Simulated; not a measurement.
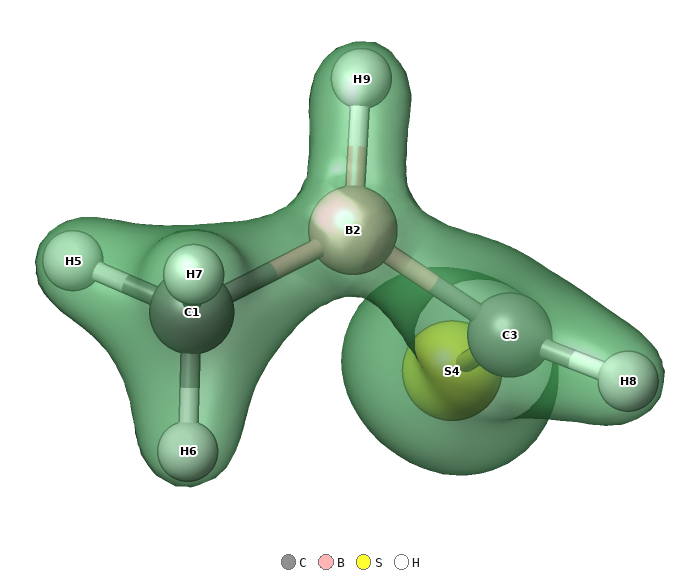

Figure. C2H5BS. Isosurface of the electron density at 0.8 e/Å³ (green), seen at a tilt.

Geometry: PBE0-D4/def2-TZVP.

Method: RKS PBE0-D4/def2-TZVPP.

```xyz
9

C    -0.5133    1.1770   -0.7663
B     0.3830   -0.0361   -0.3413
C     0.0548   -0.9331    0.8572
S    -0.7676   -2.0670    0.0422
H    -0.6434    1.2259   -1.8500
H    -1.4932    1.2047   -0.2869
H     0.0234    2.0936   -0.4845
H     0.2273   -0.9516    1.9316
H     1.4060   -0.2738   -0.9221
```

What does this surface tell about the bonding?

Answer. At this value the surface is in one piece. It bridges the sampled C–B (1.53 Å), C–S (1.62 Å), C–H (1.09 Å) and B–H (1.20 Å) contacts, where the density stays above the isovalue. On the grid the lowest density along these lines, outside the cores, is 1.2 e/Å³ (C–B, 1.53 Å), 1.6 e/Å³ (C–S, 1.62 Å), 1.9 e/Å³ (C–H, 1.09 Å) and 1.2 e/Å³ (B–H, 1.20 Å).

Run time: the PBE0-D4/def2-TZVPP run behind this (9 atoms in its input) took 2.5 s of wall time on 2 threads of Arm Neoverse V2. Command: `dft run in.yaml --threads 2 --pin off --events-out ev --progress --plain --max-ram 4352MiB`. The host was shared, so the time is rough. The program was a development build.
